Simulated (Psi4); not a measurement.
# C5H10 (1-pentene) at BLYP/6-31G(d) (spherical functions)

Aim: the vertical singlet–triplet gap of C5H10 (1-pentene) at BLYP/6-31G* (spherical functions), from 2 runs. 

Program for the calculation: Psi4 1.11.

3 further runs of the same task are left out: 3 set aside as unsound or not needed.

## 1. The molecule

C5H10: 15 atoms, total charge 0, spin state singlet. SMILES: `C=CCCC`. The shape is that of a PBE0-D4/def2-TZVP optimisation. This is one conformer, not always the lowest.

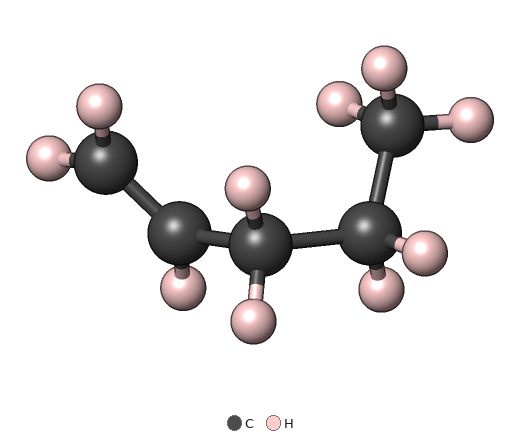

Viewed from a chosen angle; carbon dark grey, hydrogen pink.

## 2. The energy at BLYP/6-31G(d) (spherical functions)

Contents of input.in:

```
memory 1.6 GB

molecule {
  C
  C 1 1.325553
  C 2 1.492027 1 125.47716
  C 3 1.52928 2 113.01307 1 -119.8272
  C 4 1.518528 3 113.18954 2 65.65208
  H 1 1.083901 2 121.70444 3 179.91872
  H 1 1.086003 6 116.9802 2 -179.72957
  H 2 1.089913 1 118.80847 6 0.58626
  H 3 1.096745 2 108.88402 8 -61.27557
  H 3 1.095479 9 106.79334 2 118.23542
  H 4 1.094605 5 109.73623 3 -121.66922
  H 4 1.096119 11 106.13756 3 -117.16711
  H 5 1.093913 4 110.92142 11 -61.46489
  H 5 1.092458 13 107.38149 4 121.77006
  H 5 1.092318 14 108.00929 13 -115.95771
  symmetry c1
}

set basis 6-31G*
set puream true
set e_convergence 1e-09
set d_convergence 1e-08
set scf_type pk
set dft_radial_points 99
set dft_spherical_points 590

energy_value, wavefunction = energy('blyp', return_wfn=True)
```

The run is started by

```bash
$ psi4 -n 1 input.in input.out
```

input.out:

```text
[...]
  Running in c1 symmetry.
[...]
  Nuclear repulsion =  174.111517287445622
[...]
  Multiplicity = 1
[...]
  Nalpha       = 20
  Nbeta        = 20
[...]
    Number of basis functions: 90
[...]
   @RKS iter   1:  -195.74081103803977   -7.88649e-02   1.18662e-02 DIIS/ADIIS
[...]
   @RKS iter  12:  -196.39357622626875   -4.20641e-12   6.74499e-09 DIIS
[...]
    Orbital Energies [Eh]
    ---------------------
    Doubly Occupied:
       1A     -9.909269     2A     -9.907771     3A     -9.906743
       4A     -9.898379     5A     -9.894091     6A     -0.718826
       7A     -0.663934     8A     -0.598688     9A     -0.520619
      10A     -0.482611    11A     -0.401520    12A     -0.394450
      13A     -0.380876    14A     -0.345990    15A     -0.329588
      16A     -0.298922    17A     -0.293973    18A     -0.280620
      19A     -0.272737    20A     -0.208731
[...]
  @RKS Final Energy:  -196.39357622626875
   => Energetics <=
    Nuclear Repulsion Energy =            174.1115172874456221
    One-Electron Energy =                -607.4537160221708518
    Two-Electron Energy =                 267.7344656999695189
    DFT Exchange-Correlation Energy =     -30.7858431915130417
    Empirical Dispersion Energy =           0.0000000000000000
    VV10 Nonlocal Energy =                  0.0000000000000000
    Total Energy =                       -196.3935762262687490
[...]
 Multipole Moments:
 ------------------------------------------------------------------------------------
     Multipole            Electronic (a.u.)      Nuclear  (a.u.)        Total (a.u.)
 ------------------------------------------------------------------------------------
 L = 1.  Multiply by 2.5417464519 to convert [e a0] to [Debye]
 Dipole X            :          2.0111639           -2.0035898            0.0075741
 Dipole Y            :          1.1616606           -1.1903722           -0.0287116
 Dipole Z            :         -0.7675850            0.9027355            0.1351505
 Magnitude           :                                                    0.1383741
[...]
```

Wall time 36 s (1 thread of Intel Xeon Platinum 8375C at 2.90GHz (Ice Lake), shared host); peak memory 1 GiB.

## 3. The triplet: energy and gradient at UBLYP/6-31G(d) (spherical functions)

Contents of calc.py:

```python
import psi4

psi4.set_memory('1600 MB')
psi4.set_num_threads(1)
psi4.set_output_file('c5h10.out', False)

geom = psi4.geometry("""
0 3
C
C 1 1.325553
C 2 1.492027 1 125.47716
C 3 1.52928 2 113.01307 1 -119.8272
C 4 1.518528 3 113.18954 2 65.65208
H 1 1.083901 2 121.70444 3 179.91872
H 1 1.086003 6 116.9802 2 -179.72957
H 2 1.089913 1 118.80847 6 0.58626
H 3 1.096745 2 108.88402 8 -61.27557
H 3 1.095479 9 106.79334 2 118.23542
H 4 1.094605 5 109.73623 3 -121.66922
H 4 1.096119 11 106.13756 3 -117.16711
H 5 1.093913 4 110.92142 11 -61.46489
H 5 1.092458 13 107.38149 4 121.77006
H 5 1.092318 14 108.00929 13 -115.95771
symmetry c1
""")

psi4.set_options({
    'basis': '6-31G*',
    'reference': 'uks',
    'puream': True,
    'e_convergence': 1e-09,
    'd_convergence': 1e-08,
    'scf_type': 'pk',
    'dft_radial_points': 99,
    'dft_spherical_points': 590,
    'maxiter': 200,
})

result, w = psi4.gradient('blyp', molecule=geom, return_wfn=True)
psi4.oeprop(w, 'MAYER_INDICES', 'WIBERG_LOWDIN_INDICES', 'MULLIKEN_CHARGES', title='BLYP')
print('gradient / Eh bohr^-1')
print(result.np.round(6))
print(f'energy = {w.energy():.10f} Eh')
```

The run is started by

```bash
$ python calc.py
```

c5h10.out:

```text
[...]
  Running in c1 symmetry.
[...]
  Nuclear repulsion =  174.111517287445622
[...]
  Multiplicity = 3
[...]
  Nalpha       = 21
  Nbeta        = 19
[...]
    Number of basis functions: 90
[...]
   @UKS iter   1:  -195.57676878485771    8.51773e-02   1.17763e-02 DIIS/ADIIS
[...]
   @UKS iter  14:  -196.22253026442985   -2.89901e-12   6.48214e-09 DIIS
[...]
   @S^2 Observed:                2.005223194E+00
[...]
  @UKS Final Energy:  -196.22253026442985
   => Energetics <=
    Nuclear Repulsion Energy =            174.1115172874456221
    One-Electron Energy =                -607.1874936300507670
    Two-Electron Energy =                 267.6938460654554319
    DFT Exchange-Correlation Energy =     -30.8403999872801222
    Empirical Dispersion Energy =           0.0000000000000000
    VV10 Nonlocal Energy =                  0.0000000000000000
    Total Energy =                       -196.2225302644298495
[...]
 Multipole Moments:
 ------------------------------------------------------------------------------------
     Multipole            Electronic (a.u.)      Nuclear  (a.u.)        Total (a.u.)
 ------------------------------------------------------------------------------------
 L = 1.  Multiply by 2.5417464519 to convert [e a0] to [Debye]
 Dipole X            :          1.9936654           -2.0035898           -0.0099243
 Dipole Y            :          1.1582334           -1.1903722           -0.0321388
 Dipole Z            :         -0.7976947            0.9027355            0.1050408
 Magnitude           :                                                    0.1102948
[...]
  -Total Gradient:
     Atom            X                  Y                   Z
    ------   -----------------  -----------------  -----------------
       1       -0.001016745307     0.002815544175     0.201720999696
       2       -0.000187240019    -0.003411723969    -0.203904287171
       3       -0.003295541563    -0.010778297453     0.015284752783
       4        0.002400256737     0.001213509112    -0.010373739689
       5        0.004364217588     0.001395265139     0.002276026703
       6       -0.000063748946    -0.002989712131     0.006015844714
       7        0.000231760382     0.002757213583     0.005725833920
       8        0.000032220385    -0.003328182796    -0.004731200696
       9       -0.008754497601     0.003277495112    -0.009345047669
      10       -0.000899486974     0.006949579347     0.003200897380
      11       -0.000554612319     0.006536847482    -0.006315869433
      12       -0.000157132168    -0.005308399240    -0.003596837297
[...]
```

On the terminal:

```text
gradient / Eh bohr^-1
[[-1.01700e-03  2.81600e-03  2.01721e-01]
 [-1.87000e-04 -3.41200e-03 -2.03904e-01]
 [-3.29600e-03 -1.07780e-02  1.52850e-02]
 [ 2.40000e-03  1.21400e-03 -1.03740e-02]
 [ 4.36400e-03  1.39500e-03  2.27600e-03]
 [-6.40000e-05 -2.99000e-03  6.01600e-03]
 [ 2.32000e-04  2.75700e-03  5.72600e-03]
 [ 3.20000e-05 -3.32800e-03 -4.73100e-03]
 [-8.75400e-03  3.27700e-03 -9.34500e-03]
 [-8.99000e-04  6.95000e-03  3.20100e-03]
 [-5.55000e-04  6.53700e-03 -6.31600e-03]
 [-1.57000e-04 -5.30800e-03 -3.59700e-03]
 [ 7.38000e-04  6.13700e-03  3.85200e-03]
 [ 1.27600e-03 -5.82600e-03  4.40500e-03]
 [ 5.88500e-03  5.62000e-04 -4.21900e-03]]
energy = -196.2225302644 Eh
```

Run time: 71 s. Hardware: 1 thread of Intel Xeon Platinum 8375C at 2.90GHz (Ice Lake), shared host; peak memory 1 GiB.

## 4. Outcome

At BLYP/6-31G* (spherical functions):

| quantity | value |
| --- | --- |
| singlet: total energy | -196.39358 Eh |
| singlet: dipole moment | 0.35 D |
| singlet: HOMO energy | -5.68 eV |
| singlet: LUMO energy | 0.07 eV |
| singlet: HOMO–LUMO gap | 5.75 eV |
| triplet: total energy | -196.22253 Eh |
| triplet: dipole moment | 0.28 D |
| triplet: HOMO energy (highest over α and β) | -1.09 eV |
| triplet: ⟨S²⟩ | 2.005 |
| triplet: largest force on an atom | 10.487 eV/Å |
| vertical energy of the triplet above the singlet | 4.654 eV |

At this shape the triplet lies 4.65 eV (107 kcal/mol) above the singlet. Mulliken charges (triplet) run from -0.40 on C5 to +0.14 on H14; they depend strongly on the basis.
